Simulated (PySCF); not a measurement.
Coordinates of C₄H₅N ((E)-2-butenenitrile), SMILES C/C=C/C#N (Å):

```xyz
10

C     -1.3123     0.0185     0.7417
C     -0.0981    -0.4445     0.0219
C      0.9333     0.3450    -0.3186
C      2.0840    -0.1377    -1.0095
N      3.0263    -0.5157    -1.5710
H     -2.2176    -0.1847     0.1459
H     -1.2752     1.0938     0.9658
H     -1.4351    -0.5329     1.6888
H     -0.0486    -1.5066    -0.2456
H      0.9294     1.4126    -0.0728
```

Simulated rotational absorption lines between 26 and 40 GHz at 2 K: rigid rotor with the equilibrium constants and dipole of one optimised conformer (PBE0-D3(BJ)/def2-SVP, PySCF 2.14.0), commonest isotopes; no centrifugal distortion, hyperfine structure, internal rotation or nuclear-spin weights; lines within 1 MHz of each other are summed. Lines of different type are drawn apart.

Question: What are the rotational constants, and what kind of rotor is it?

Answer: Rotational constants A, B, C = 38.31, 2.292, 2.192 GHz; Ray's κ = −0.99, a near-prolate asymmetric top.

Question: Assign the strongest lines, as J(Ka,Kc).

Answer:
```csv
GHz,upper,lower,type,relative intensity
26.90,"6(0,6)","5(0,5)",a,1.00
31.38,"7(0,7)","6(0,6)",a,0.79
35.85,"8(0,8)","7(0,7)",a,0.53
27.20,"6(1,5)","5(1,4)",a,0.41
26.60,"6(1,6)","5(1,5)",a,0.41
31.04,"7(1,7)","6(1,6)",a,0.33
31.73,"7(1,6)","6(1,5)",a,0.33
35.47,"8(1,8)","7(1,7)",a,0.22
```

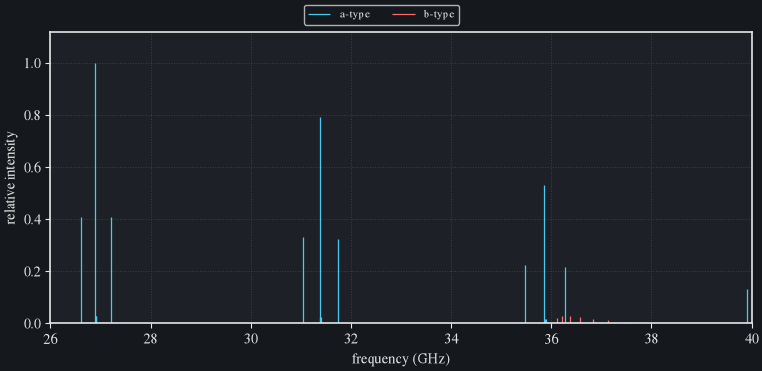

Note: coarse grid, loose stop and no frequency check, small forces are noise and the end may be a saddle.

Cost: the PBE0-D3(BJ)/def2-SVP geometry optimisation behind this (10 atoms in its input) took 14 s of wall time on one thread of Arm Neoverse V1, with a peak memory of 0.39 GiB. The host was shared, so the time is rough.
